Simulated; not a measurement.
## linear Cs chain: period, moment and channels by functional

Wanted: the relaxed geometry and the open channels of the linear Cs chain, by several methods.

Method: DFT PBE, plane waves, PAW; relaxation of a chain's period, in the first sound run; inputs show where later runs differ.

**1. Set-up**

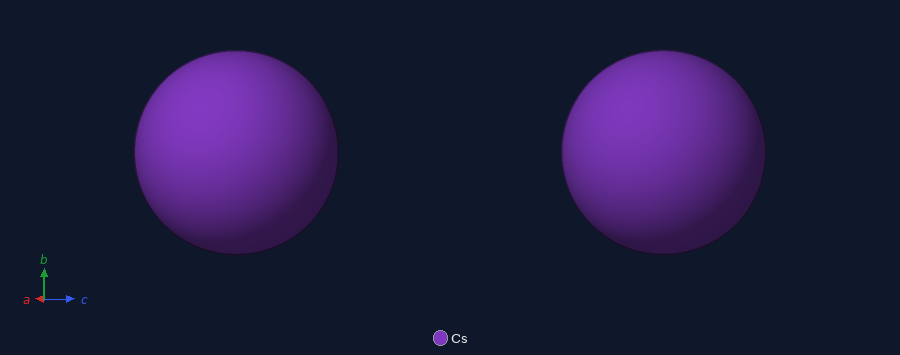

Start, viewed from the side, with the c axis across the page; caesium purple. Some periodic images of atoms are drawn too.

The cell holds 1 atom: 1 Cs. Its edges and angles: a = 12.000 Å, b = 12.000 Å, c = 4.538 Å, α = 90.0°, β = 90.0°, γ = 90.0°. Vacuum lies along a and b. The structure's axis is c.

**2. Relaxation of atoms and period, level PBE, cutoff 420 eV**

Band widths follow the bond lengths, so the chain is relaxed first. The atoms and the third cell vector are free; the box across stays fixed as vacuum. Moments are seeded so that a magnetic state can form if it lies lower. A Fermi-Dirac smearing is set since the result may be a metal. The pressure printed is a third of the stress's trace over the whole box, vacuum included; only the stress along the axis is relaxed.

Contents of input.yaml:

```yaml
crystal:
  lattice:
    - [12.0, 0.0, 0.0]
    - [0.0, 12.0, 0.0]
    - [0.0, 0.0, 4.5384]
  atoms:
    - { symbol: Cs, position: [0.5, 0.5, 0.0], spin: 0.5 }
magnetization:
  spin_polarized: true
kpoints:
  mp_grid: { grid: [1, 1, 18] }
scf:
  occupations: { method: fermi_dirac, width: 0.05 }
hamiltonian:
  xc: pbe
relax:
  cell: { fix: [a, b, alpha, beta, gamma] }
  max_steps: 60
```

Launch:

```console
dft run input.yaml --threads 4 --pin off --max-ram 16384MiB --backend cpu --events-out ev --progress --plain --runs-dir out
```

Numbers of over 12 decimals in the logs are rounded to 6 here.

Log:

```text
Engine: dft, aarch64-unknown-linux-gnu
Pseudopotentials: kind: paw
Pseudopotential: Cs, paw, valence charge 9, recommended cutoff 420 eV (normal), Cs.paw
Functional definition: PBE
  parameter kappa = 0.804
  parameter beta = 0.066725
  exchange = pbe_x(kappa = kappa, mu = beta*pi^2/3)
  correlation = pbe_c(beta = beta)
Crystal: 1 atoms, lattice volume = 653.530 Å³
Basis set: ecut = 420 eV, 12847 PW (Γ), exchange–correlation on 162×162×64 points (8 copies of the dense FFT grid, shifted against one another)
Bands: 9, of which v1, the nominal top of the filled ones, is band 5 counted from 1 (4 counted from 0)
Symmetry: 16 space group operations
Space group: P4/mmm (ITA 123), of the structure as read, at distance tolerance 8.7e-5 Å
Magnetic group: BNS 123.339 (UNI 999), of the structure as read, at distance tolerance 8.7e-5 Å
k-points: 10 of 18
Non-local potential: Cs, projectors of the file, l = 0: 3, l = 1: 2, l = 2: 2, l = 3: 2
PAW form: soft (Blöchl's): semilocal exchange-correlation on the pseudo side does not see the compensation charge
PAW one-centre angular grid: Cs, 194 points (default); XC on 64 Gauss nodes
Initial density: superposition of atomic densities (neutral atoms: chi_scale 0, normalization atom)
Starting moments: Σ|m| = 0.5 μB on 1 of 1 site
Initial wavefunctions: pseudopotential atomic-orbital guess
Functional: x = pbe(κ = 0.804, μ = 0.219515), c = pbe(β = 0.066725)
iter 1 solved again at ethr=3.14e-4 eV; its pass at ethr=3.10e-3 eV (dr2=2.82e-2 eV) is discarded
SCF iter   1: F=—  HF=-5670.327139 eV  |F-HF|=—  |Δ(HF+E_count)|=         —  Δρ=2.84e-3 (↑2.84e-3 ↓2.14e-3)  dr2=4.40e-2  dr2_m=3.49e-2  M=0.019 μB ∫|m|=0.024 μB  β_m=0.30  ethr=3.14e-4  ⟨swp⟩=1.0  Hψ=2082  notcnv=0
eigensolver tolerance schedule calibrated: the retry pair's looser diagonalisation under-reported the residual by θ = 0.36 (0.36/decade); ethr = c·dr2/N_el runs at the constant in force after the calibration composes with the one it found (an armed cap, an earlier calibration), c = 7.7e-3
preconditioner: auto → Resta (q_TF=auto, 1.336 Å⁻¹)  ε∞=1.6  [insulator: Δε(μ)=0.203 eV  Ē_g=1.825 eV  σ=0.050 eV  W_gap=0.77  n_scr=20 (ndim 8)  ℏωp=1.5 eV  f_vac=0.626  D(μ)=0.59/eV (n_scr^D=0)  ε∞_Penn≈1.6  vacuum switching on, ρ_ref=2.4e-4 e/Å³]
spin=Collinear: Resta preconditioning applied to the charge; magnetization (m = ρ↑ − ρ↓) channel mixes plain (no charge-response kernel on spin).
SCF iter   2: F=—  HF=-5670.349764 eV  |F-HF|=—  |Δ(HF+E_count)|=   2.26e-2  Δρ=1.97e-3 (↑1.97e-3 ↓1.56e-3)  dr2=2.20e-2  dr2_m=1.75e-2  M=0.014 μB ∫|m|=0.018 μB  β_m=0.30  ethr=3.77e-5  ⟨swp⟩=3.3  Hψ=438  notcnv=0
SCF iter   3: F=—  HF=-5670.362839 eV  |F-HF|=—  |Δ(HF+E_count)|=   1.31e-2  Δρ=1.30e-3 (↑1.14e-3 ↓1.30e-3)  dr2=1.18e-3  dr2_m=8.78e-3  M=0.010 μB ∫|m|=0.013 μB  β_m=0.30  ethr=1.89e-5  ⟨swp⟩=3.7  Hψ=445  notcnv=0
SCF iter   4: F=—  HF=-5670.367435 eV  |F-HF|=—  |Δ(HF+E_count)|=   4.60e-3  Δρ=8.86e-4 (↑8.34e-4 ↓8.86e-4)  dr2=1.29e-4  dr2_m=4.41e-3  M=0.007 μB ∫|m|=0.009 μB  β_m=0.30  ethr=1.02e-6  ⟨swp⟩=2.3  Hψ=278  notcnv=0
SCF iter   5: F=—  HF=-5670.369688 eV  |F-HF|=—  |Δ(HF+E_count)|=   2.25e-3  Δρ=6.10e-4 (↑6.10e-4 ↓6.08e-4)  dr2=1.33e-5  dr2_m=2.22e-3  M=0.005 μB ∫|m|=0.007 μB  β_m=0.30  ethr=1.10e-7  ⟨swp⟩=3.0  Hψ=317  notcnv=0
SCF iter   6: F=—  HF=-5670.370778 eV  |F-HF|=—  |Δ(HF+E_count)|=   1.09e-3  Δρ=4.32e-4 (↑4.32e-4 ↓4.32e-4)  dr2=1.30e-6  dr2_m=1.12e-3  M=0.004 μB ∫|m|=0.005 μB  β_m=0.30  ethr=1.14e-8  ⟨swp⟩=3.5  Hψ=334  notcnv=0
Mixer restart at iter 6: flushing history
spin-set hold released at iteration 6 (site moments contracting): the magnetisation degrees of freedom join the quasi-Newton model from the next iteration; the mixer history was flushed
SCF iter   7: F=—  HF=-5670.371314 eV  |F-HF|=—  |Δ(HF+E_count)|=   5.36e-4  Δρ=3.07e-4 (↑3.07e-4 ↓3.07e-4)  dr2=6.93e-7  dr2_m=5.63e-4  M=0.003 μB ∫|m|=0.004 μB  β_m=0.65  ethr=1.12e-9  ⟨swp⟩=3.0  Hψ=345  notcnv=0
SCF iter   8: F=—  HF=-5670.371860 eV  |F-HF|=—  |Δ(HF+E_count)|=   5.46e-4  Δρ=4.07e-6 (↑4.07e-6 ↓3.73e-6)  dr2=1.14e-8  dr2_m=9.05e-8  M=0.000 μB ∫|m|=0.001 μB  β_m=0.82  ethr=5.94e-10  ⟨swp⟩=4.5  Hψ=436  notcnv=0
SCF iter   9: F=—  HF=-5670.371963 eV  |F-HF|=—  |Δ(HF+E_count)|=   1.02e-4  Δρ=1.85e-6 (↑1.85e-6 ↓1.31e-6)  dr2=3.43e-8  dr2_m=1.46e-8  M=0.000 μB ∫|m|=0.000 μB  β_m=0.91  ethr=9.81e-12  ⟨swp⟩=5.1  Hψ=556  notcnv=0
SCF iter  10: F=—  HF=-5670.371963 eV  |F-HF|=—  |Δ(HF+E_count)|=   2.37e-7  Δρ=7.77e-7 (↑6.83e-7 ↓7.77e-7)  dr2=1.72e-9  dr2_m=3.10e-9  M=0.000 μB ∫|m|=0.000 μB  β_m=0.96  ethr=9.81e-12  ⟨swp⟩=4.2  Hψ=499  notcnv=0
SCF iter  11: F=—  HF=-5670.371963 eV  |F-HF|=—  |Δ(HF+E_count)|=   5.98e-8  Δρ=2.64e-7 (↑2.25e-7 ↓2.64e-7)  dr2=1.21e-10  dr2_m=3.37e-10  M=0.000 μB ∫|m|=0.000 μB  β_m=0.98  ethr=1.48e-12  ⟨swp⟩=3.8  Hψ=449  notcnv=0
SCF iter  12: F=—  HF=-5670.371963 eV  |F-HF|=—  |Δ(HF+E_count)|=   7.10e-9  Δρ=7.25e-8 (↑5.97e-8 ↓7.25e-8)  dr2=8.81e-11  dr2_m=2.05e-11  M=0.000 μB ∫|m|=0.000 μB  β_m=0.99  ethr=1.00e-12  ⟨swp⟩=3.2  Hψ=408  notcnv=0
SCF iter  13: F=-5670.371963 eV  HF=-5670.371963 eV  |F-HF|=1.26e-9  |Δ(HF+E_count)|=   2.10e-9  Δρ=1.21e-8 (↑7.50e-9 ↓1.21e-8)  dr2=7.33e-12  dr2_m=4.31e-13  M=-0.000 μB ∫|m|=0.000 μB  ethr=1.00e-12  ⟨swp⟩=2.5  Hψ=363  notcnv=0
WARN: the starting moments were not kept: the SCF closed with an absolute magnetisation of 2.8e-6 μB, where they sum to 0.5 μB in size (1 site). That is at most 0.1 of that sum. Measured as dr2_m measures the in/out step, that magnetisation stands 2.6e-13 eV from none, at or under the dr2_threshold of 1.0e-7 eV: it is no larger than a step whose dr2_m would equal this threshold. The system may hold no moment; this SC [...]
SCF 1 converged in 13 iterations: F = -5670.371963 eV  dr2 = 7.33e-12
  greatest PAW one-centre occupation: 0.932 electrons in one spin orbital (limit 2), on the Cs atom at site 0 (counted from 0), in its partial waves of l = 0
relax step   1: F+E_penalty+E_count = -5670.37196301 eV  Δ(F+E_penalty+E_count) = +0.000e0 eV  max|allowed force component| = 0.000e0 eV/Å  Δτ_max = 0.0000 Å  P = +0.041 GPa  Ω = 653.530 Å³  fix = [a, b, alpha, beta, gamma]  reactions: a -0.018, b -0.018 GPa  (13 SCF iters, dr2 threshold 1.00e-7 eV, accepted)
Crystal: 1 atoms, lattice volume = 656.387 Å³
Basis set: ecut = 420 eV, 12863 PW (Γ), exchange–correlation on 162×162×64 points (8 copies of the dense FFT grid, shifted against one another)
Initial density: handed on by an earlier stage of this run
[...]
the starting moments were not kept: the SCF closed with an absolute magnetisation of 1.1e-5 μB, where they sum to 0.5 μB in size (1 site). That is at most 0.1 of that sum. Measured as dr2_m measures the in/out step, that magnetisation stands 5.1e-12 eV from none, at or under the dr2_threshold of 5.6e-8 eV: it is no larger than a step whose dr2_m would equal this threshold.
SCF 3 converged in 7 iterations: F = -5670.395018 eV  dr2 = 4.16e-12
  greatest PAW one-centre occupation: 0.931 electrons in one spin orbital (limit 2), on the Cs atom at site 0 (counted from 0), in its partial waves of l = 0
relax step   3: F+E_penalty+E_count = -5670.39501758 eV  Δ(F+E_penalty+E_count) = -2.030e-2 eV  max|allowed force component| = 0.000e0 eV/Å  Δτ_max = 0.0000 Å  P = +0.008 GPa  Ω = 688.247 Å³  energy of the carried Pulay correction = -1.055e-5 eV  fix = [a, b, alpha, beta, gamma]  reactions: a -0.017, b -0.017 GPa  (7 SCF iters, dr2 threshold 5.62e-8 eV, accepted)
[...]
relax step   4: F+E_penalty+E_count = -5670.39957047 eV  Δ(F+E_penalty+E_count) = -4.553e-3 eV  max|allowed force component| = 0.000e0 eV/Å  Δτ_max = 0.0000 Å  P = -0.007 GPa  Ω = 708.880 Å³  energy of the carried Pulay correction = -1.665e-5 eV  fix = [a, b, alpha, beta, gamma]  reactions: a -0.017, b -0.017 GPa  (7 SCF iters, dr2 threshold 8.69e-9 eV, accepted)
[...]
relax step   5: F+E_penalty+E_count = -5670.39985063 eV  Δ(F+E_penalty+E_count) = -2.802e-4 eV  max|allowed force component| = 0.000e0 eV/Å  Δτ_max = 0.0000 Å  P = -0.011 GPa  Ω = 714.939 Å³  energy of the carried Pulay correction = -1.842e-5 eV  fix = [a, b, alpha, beta, gamma]  reactions: a -0.017, b -0.017 GPa  (6 SCF iters, accepted)
Basis set: ecut = 420 eV, 13961 PW (Γ), exchange–correlation on 162×162×72 points (8 copies of the dense FFT grid, shifted against one another)
Initial wavefunctions: pseudopotential atomic-orbital guess (no wavefunctions were taken with the density)
iter 1 solved again at ethr=2.49e-5 eV; its pass at ethr=3.10e-3 eV (dr2=2.24e-3 eV) is discarded
SCF iter   1: F=—  HF=-5670.399886 eV  |F-HF|=—  |Δ(HF+E_count)|=         —  Δρ=3.55e-6 (↑3.55e-6 ↓3.55e-6)  dr2=3.82e-8  dr2_m=3.53e-12  M=-0.000 μB ∫|m|=0.000 μB  β_m=0.30  ethr=2.49e-5  ⟨swp⟩=2.7  Hψ=2216  notcnv=0
eigensolver tolerance schedule: the retry pair's looser diagonalisation over-reported the residual by 58715.12 of it (diagonalisation noise at an unbounded share of the residual, at the tolerance the schedule requests for it); recorded, not acted on — ethr = c·dr2/N_el stays at c = 1.0e-1
preconditioner: auto → Resta (q_TF=auto, 1.316 Å⁻¹)  ε∞=1.6  [insulator: Δε(μ)=0.230 eV  Ē_g=1.756 eV  σ=0.050 eV  W_gap=0.82  n_scr=22 (ndim 8)  ℏωp=1.4 eV  f_vac=0.651  D(μ)=0.75/eV (n_scr^D=0)  ε∞_Penn≈1.6  vacuum switching on, ρ_ref=2.2e-4 e/Å³]
spin=Collinear: Resta preconditioning applied to the charge; magnetization (m = ρ↑ − ρ↓) channel mixes plain (no charge-response kernel on spin).
SCF iter   2: F=—  HF=-5670.399926 eV  |F-HF|=—  |Δ(HF+E_count)|=   3.99e-5  Δρ=2.55e-6 (↑2.55e-6 ↓2.54e-6)  dr2=2.25e-8  dr2_m=2.46e-12  M=-0.000 μB ∫|m|=0.000 μB  β_m=0.59  ethr=4.24e-10  ⟨swp⟩=3.6  Hψ=372  notcnv=0
SCF iter   3: F=—  HF=-5670.399930 eV  |F-HF|=—  |Δ(HF+E_count)|=   4.23e-6  Δρ=7.37e-7 (↑7.37e-7 ↓7.35e-7)  dr2=2.21e-9  dr2_m=8.25e-13  M=-0.000 μB ∫|m|=0.000 μB  β_m=0.62  ethr=2.50e-10  ⟨swp⟩=3.7  Hψ=296  notcnv=0
SCF iter   4: F=—  HF=-5670.399930 eV  |F-HF|=—  |Δ(HF+E_count)|=   5.42e-7  Δρ=1.66e-7 (↑1.65e-7 ↓1.66e-7)  dr2=7.58e-10  dr2_m=2.17e-13  M=-0.000 μB ∫|m|=0.000 μB  β_m=0.72  ethr=2.45e-11  ⟨swp⟩=2.9  Hψ=284  notcnv=0
SCF iter   5: F=—  HF=-5670.399930 eV  |F-HF|=—  |Δ(HF+E_count)|=   4.84e-7  Δρ=7.94e-8 (↑7.85e-8 ↓7.94e-8)  dr2=1.95e-10  dr2_m=6.64e-14  M=-0.000 μB ∫|m|=0.000 μB  β_m=0.86  ethr=8.42e-12  ⟨swp⟩=2.7  Hψ=248  notcnv=0
SCF iter   6: F=—  HF=-5670.399930 eV  |F-HF|=—  |Δ(HF+E_count)|=  3.94e-10  Δρ=2.79e-8 (↑2.76e-8 ↓2.79e-8)  dr2=2.78e-11  dr2_m=9.15e-15  M=-0.000 μB ∫|m|=0.000 μB  β_m=0.91  ethr=2.17e-12  ⟨swp⟩=2.7  Hψ=283  notcnv=0
SCF iter   7: F=-5670.399930 eV  HF=-5670.399930 eV  |F-HF|=3.82e-11  |Δ(HF+E_count)|=  7.91e-11  Δρ=1.41e-8 (↑1.41e-8 ↓1.40e-8)  dr2=6.69e-12  dr2_m=1.21e-15  M=-0.000 μB ∫|m|=0.000 μB  ethr=1.00e-12  ⟨swp⟩=5.0  Hψ=558  notcnv=0
the starting moments were not kept: the SCF closed with an absolute magnetisation of 2.1e-7 μB, where they sum to 0.5 μB in size (1 site). That is at most 0.1 of that sum. Measured as dr2_m measures the in/out step, that magnetisation stands 1.3e-15 eV from none, at or under the dr2_threshold of 1.0e-11 eV: it is no larger than a step whose dr2_m would equal this threshold.
SCF 6 converged in 7 iterations: F = -5670.399930 eV  dr2 = 6.69e-12
relax step   6: F+E_penalty+E_count = -5670.39992987 eV  Δ(F+E_penalty+E_count) = -7.924e-5 eV  max|allowed force component| = 0.000e0 eV/Å  Δτ_max = 0.0000 Å  P = -0.010 GPa  Ω = 714.939 Å³  fix = [a, b, alpha, beta, gamma]  reactions: a -0.017, b -0.017 GPa  stress off target by 2.28e-3 GPa on what of the cell is left free  SCF on the basis re-selected at this cell (its energy is not comparable with the rows above)  (7 SCF iters)
basis re-selected at this cell: Δ(F+E_penalty+E_count) = -7.924e-5 eV, ΔP = +0.000 GPa vs the last step (what re-selecting the basis moved, of the pressure what is left beyond the Pulay correction that the steps carried, after the strain that the cell walked since its last selection, with what the two solves' SCF thresholds leave and, on support functions, any second-order correction that the steps lacked; it is no measure of the basis error at this ecutwfc). The dense FFT grid was sized anew with the basis: this SCF ran on 81×81×36 points, the steps before it on 81×81×32, so part of this shift can come from that change (see relax.cell in the input reference). [rest of the remark cut]
SCF converged after 7 iterations
Magnetization: -0.0000 μB (4.5000 up, 4.5000 down)
Absolute magnetization: 0.0000 μB (∫|ρ↑−ρ↓|, with the PAW one-centre terms)
Spin contamination: 0.0000 ħ² per cell (⟨S²⟩ above its minimum at these occupations)
Per-site moments (μB) at R_I (Å): [(-3.200066542981801e-8, 2.048002)]
Free energy (F): -5670.399930 eV
Harris-Foulkes:  -5670.399930 eV  (|F-HF|=3.82e-11)
Internal energy: -5670.392888 eV  (E = F + TS)
E sigma→0 (E₀):  -5670.396409 eV
Entropy (-TS):   -0.007042 eV (-7.042 meV/atom)
Fermi energy:    -1.377722 eV
--- Per-component energies (eV) ---
  E_band       = -128.032397
  E_kinetic    = 140.192841
  E_local      = -794.152629  (includes V_loc(G=0)·N_el)
  E_nonlocal   = 30.307186
  E_hartree    = 320.115273
  E_xc         = -172.277296
  E_vxc        = -123.739611  (∫ρ·V_xc dr)
  E_paw        = -5066.792621  (= ΣΔE_a)
  E_vpaw       = -20.870775  (= ΣTr[D̂ρ^β])
  E_aug_tail   = -0.000001  (compensation charges beyond the density's cutoff)
  E_ewald      = -127.785642
  E_smearing   = -0.007042  (= −TS)
  E_closure    = 0.000000  (closes the sum)
  Σ components = -5670.399930   (vs F -5670.399930, Δ=0.00e0)
--- Forces (eV/Å), atoms counted from 1 ---
  atom   1  Cs     0.00000000     0.00000000     0.00000000
  max |Σ_I F_I| component: 9.47e-30 eV/Å
--- Stress (GPa, compression-positive) ---
       -0.016848       0.000000       0.000000
        0.000000      -0.016848       0.000000
        0.000000       0.000000       0.002285
  P = ⅓ Tr σ = -0.0105 GPa (-0.105 kbar)
--- Relaxed structure (5 steps of the walk, 5 accepted, 1 SCFs on fresh bases) ---
  F+E_penalty+E_count = -5670.39992987 eV   max|allowed force component| = 0.000e0 eV/Å   (the final SCF, on the basis selected at the relaxed cell)
  cell:  # Å, volume = 714.9388 Å³
    - [12.0, 0.0, 0.0]
    - [0.0, 12.0, 0.0]
    - [0.0, 0.0, 4.964853]
  atoms:
    - { symbol: Cs, position: [0.5, 0.5, 0.0] }
```

Wall time 19 s (4 threads of Arm Neoverse V1, shared host); peak memory 0.84 GiB; 71 s of CPU time.

The steps of the relaxation:

| step | energy less that of the first step (eV) | largest force component (eV/Å) | pressure (GPa) | volume (Å³) |
| --- | --- | --- | --- | --- |
| 1 | 0.0000 | 0.0000 | 0.04 | 653.53 |
| 2 | -0.0028 | 0.0000 | 0.04 | 656.39 |
| 3 | -0.0231 | 0.0000 | 0.01 | 688.25 |
| 4 | -0.0276 | 0.0000 | -0.01 | 708.88 |
| 5 | -0.0279 | 0.0000 | -0.01 | 714.94 |
| 6* | -0.0280 | 0.0000 | -0.01 | 714.94 |

Relaxation steps marked * repeat the geometry before them on a plane-wave basis chosen anew for their cell, so energy and pressure can jump there.

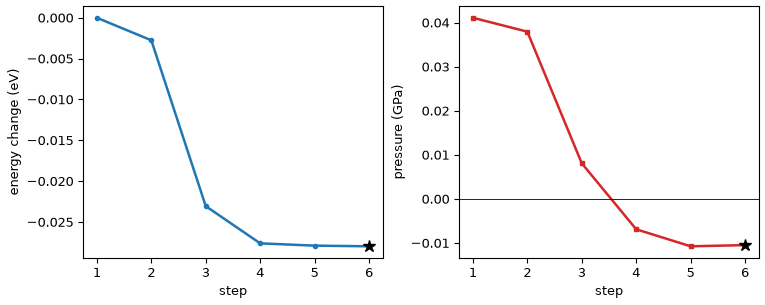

Energy and pressure along the relaxation. Stars mark steps on a basis chosen anew.

| cell as run | before | after | change |
| --- | --- | --- | --- |
| c (Å) | 4.538 | 4.965 | +9.4 % |

The relaxed structure:

```
Cs
1.0
    12.00000    0.00000    0.00000
     0.00000   12.00000    0.00000
     0.00000    0.00000    4.96485
Cs
1
Cartesian
  6.0000 6.0000 0.0000
```

This step gave:

| Quantity | Value |
| --- | --- |
| energy at zero smearing | -5670.3964 eV |
| cell length along the wire | 4.965 Å |

The cell's length comes to 4.965 Å with no moment.

(Part 1 of 3 ends here.)

[Logs are printed without paths, hosts, clocks, repeated set-up lines and the standing remarks that a program may print on its own settings, such as how far it seeks lower states.]

[Hosts, paths, dates, database ids (printed as entryN), source tags and the programs' standing remarks are cut or masked in the printed files.]
